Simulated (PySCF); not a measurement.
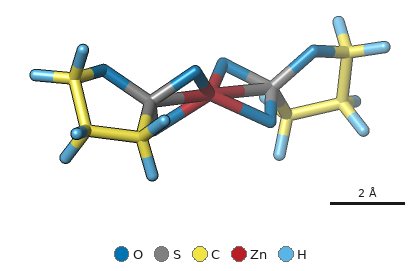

Figure 1. The input geometry (stick view, seen at a tilt). Sticks mark near contacts. Bond lengths as drawn: C–C 1.52 to 1.54 Å, C–H 1.09 Å, C–O 1.45 Å, C–S 1.81 Å, O–S 1.48 to 1.54 Å, O–Zn 1.90 Å and S–Zn 2.44 Å.

# Excited-state calculation of C₆H₁₂O₆S₂Zn (charge +2)

C₆H₁₂O₆S₂Zn, charge +2, computed with TDA PBE0/def2-SVP, vertical, gas phase, core orbitals frozen in the response, virtual orbitals cut by energy (PySCF 2.14.0).

The geometry comes from this level: GFN2-xTB.

Input
```
{"job": {"kind": "uv", "basis": "def2-SVP", "grid": 1, "kgrid": 0, "vcut": 1.5, "nstates": 6, "ntriplets": 2, "tda": true, "delta": ["ip_vertical"], "pop": true, "xc": "PBE0"}, "charge": 2, "multiplicity": 1}
O      1.721038    -0.418500    -1.333356
S      0.855608    -0.949953    -2.409921
O     -0.335152    -1.406960    -1.656494
C      0.541926     0.126927    -3.826616
C      0.579882    -0.883337    -4.959969
C      1.627792    -1.932007    -4.561499
O      1.529298    -2.129471    -3.130199
O      0.669939    -2.215973     1.491437
S      0.120560    -1.191362     2.408608
O     -0.239225    -0.100341     1.474633
C     -1.174635    -1.733397     3.547942
C     -0.760510    -1.009694     4.817540
C      0.772890    -0.944420     4.794133
O      1.177956    -0.721512     3.421486
Zn     0.519174    -1.040874     0.003826
H      1.353046     0.853768    -3.860255
H     -0.413958     0.626873    -3.700598
H      0.850197    -0.418314    -5.908915
H     -0.396506    -1.356226    -5.078698
H      2.648179    -1.609423    -4.787168
H      1.442494    -2.902633    -5.026075
H     -1.107622    -2.818512     3.619775
H     -2.144000    -1.435487     3.158689
H     -1.104684    -1.529717     5.712383
H     -1.173075     0.000220     4.830641
H      1.236219    -1.873673     5.137953
H      1.165177    -0.107350     5.376138
```

The first line tells a small driver script what to run in PySCF; the rest is the geometry in Å.

Run on 1 CPU thread, shared host.

Launch command:
```bash
OMP_NUM_THREADS=1 python <driver script> task.json out
```

What the program printed
```
start: PBE on a coarse grid of 104540 points
cycle   1  E = -3259.1851332534  dE =  4.263e+00  |g| = 1.916e+00  |ddm| = 6.210e+00
cycle   2  E = -3256.7988779127  dE =  2.386e+00  |g| = 4.050e+00  |ddm| = 5.249e+00
cycle   3  E = -3259.8162621131  dE = -3.017e+00  |g| = 4.336e-01  |ddm| = 3.824e+00
cycle   4  E = -3259.8479490035  dE = -3.169e-02  |g| = 2.552e-01  |ddm| = 6.699e-01
cycle   5  E = -3259.8590374678  dE = -1.109e-02  |g| = 6.201e-02  |ddm| = 2.032e-01
cycle   6  E = -3259.8596805812  dE = -6.431e-04  |g| = 3.200e-02  |ddm| = 8.378e-02
cycle   7  E = -3259.8598848011  dE = -2.042e-04  |g| = 4.353e-03  |ddm| = 3.124e-02
final grid: 104540 points
cycle   8  E = -3259.9700190030  dE = -9.802e-03  |g| = 1.293e-01  |ddm| = 4.954e-01
cycle   9  E = -3259.9673206900  dE =  2.698e-03  |g| = 1.855e-01  |ddm| = 2.183e-01
cycle  10  E = -3259.9724678116  dE = -5.147e-03  |g| = 9.976e-03  |ddm| = 1.349e-01
cycle  11  E = -3259.9724867020  dE = -1.889e-05  |g| = 4.106e-03  |ddm| = 1.083e-02
cycle  12  E = -3259.9724887358  dE = -2.034e-06  |g| = 1.368e-03  |ddm| = 4.202e-03
cycle  13  E = -3259.9724872377  dE =  1.498e-06  |g| = 4.432e-04  |ddm| = 1.437e-03
cycle  14  E = -3259.9724904474  dE = -3.210e-06  |g| = 1.402e-04  |ddm| = 4.777e-04
cycle  15  E = -3259.9724873816  dE =  3.066e-06  |g| = 2.824e-05  |ddm| = 1.404e-04
converged SCF energy = -3259.9724873816
Vertical ionisation energy (delta-SCF) = 18.1504 eV   <S^2> = 0.753

Static polarisability (au): isotropic 112.167, principal 89.350 90.641 156.508

Singlet excitations
state   eV       nm        f      main configurations
  1   7.8602    157.7   0.00314   H->L 0.86
  2   7.9146    156.7   0.00832   H-1->L 0.85
  3   8.1252    152.6   0.05432   H-1->L+1 0.43, H->L+1 0.32, H-1->L+2 0.12
  4   8.1478    152.2   0.03255   H->L+2 0.55, H-1->L+2 0.21
  5   8.3812    147.9   0.00356   H-2->L 0.66
  6   8.3992    147.6   0.04373   H-3->L 0.67

Triplet excitations (Tamm-Dancoff, eV): 7.4646 7.4947
```

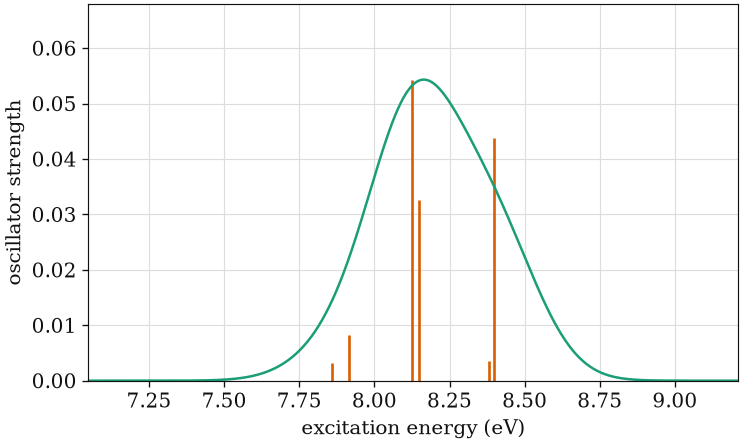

Figure 2. Computed excitations as sticks (degenerate states added up, dark ones marked on the axis), with a Gaussian envelope of 0.35 eV full width at half maximum, scaled to the tallest. Of the 6 states the lowest lies at 7.86 eV (f = 0.003); the strongest line is at 8.13 eV, or 153 nm (f = 0.054).

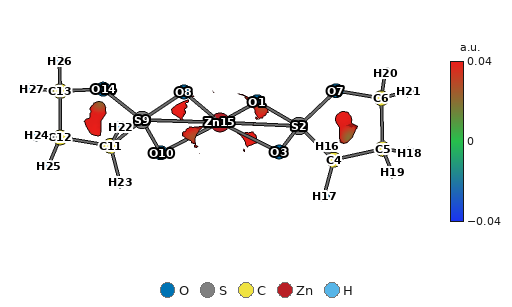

Figure 3. Non-covalent interaction (NCI) plot: the surface where the reduced density gradient is 0.6, for densities under 0.05 a.u., coloured by sign(λ₂)ρ; seen at a tilt.

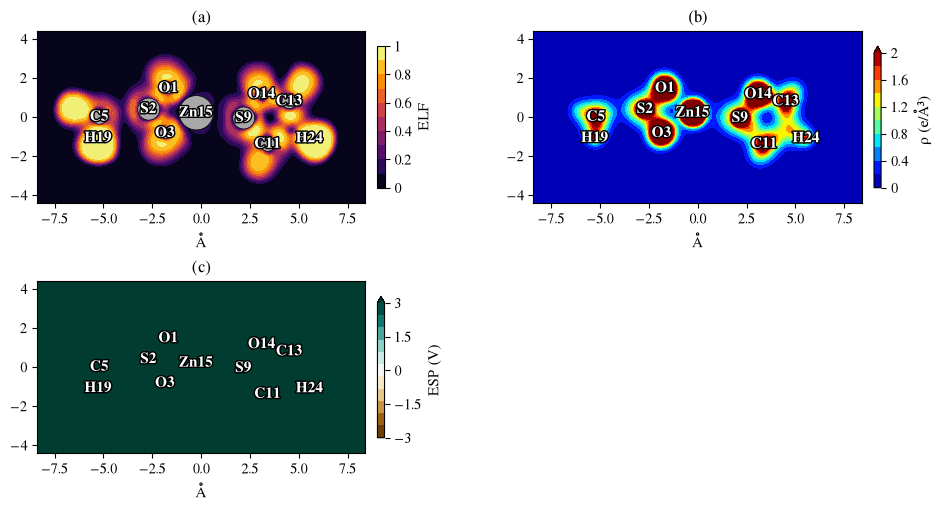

Figure 4. (a) ELF; (b) electron density; (c) molecular electrostatic potential on the plane of atoms O3, Zn15 and S9. Grey discs, where drawn, cover atomic cores. Atoms in the plane: O, S, C, Zn and H. C–S (1.81 Å): ρ is about 1.4 e/Å³ halfway; the ELF peaks at about 0.95 between the atoms, which marks a covalent bond. Zn–O (1.90 Å): ρ is about 0.62 e/Å³ halfway; the ELF peaks at about 0.85 in the valence shell of O, 0.5 Å from its nucleus, and is about 0.15 at the midpoint. The potential has no marked negative region in this plane.

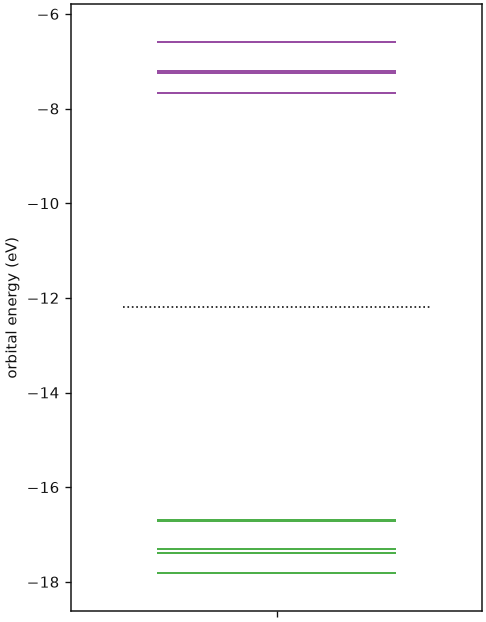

Figure 5. Orbital energies near the frontier; the dotted line parts filled from empty levels, and levels within 0.02 eV of each other stand side by side. Highest filled −16.69 eV, lowest empty −7.68 eV, 9.01 eV apart.

Key numbers

- outcome: converged
- total energy: −3259.972487 hartree
- HOMO: −16.69 eV
- LUMO: −7.68 eV
- mean polarisability: 112.17 a.u.
- vertical ionisation energy: 18.15 eV
- lowest singlet excitation: 7.86 eV
- wall time: 3 min
- peak memory: 0.63 GiB

Hardware used: one thread of Arm Neoverse V1. The machine was shared with other jobs.
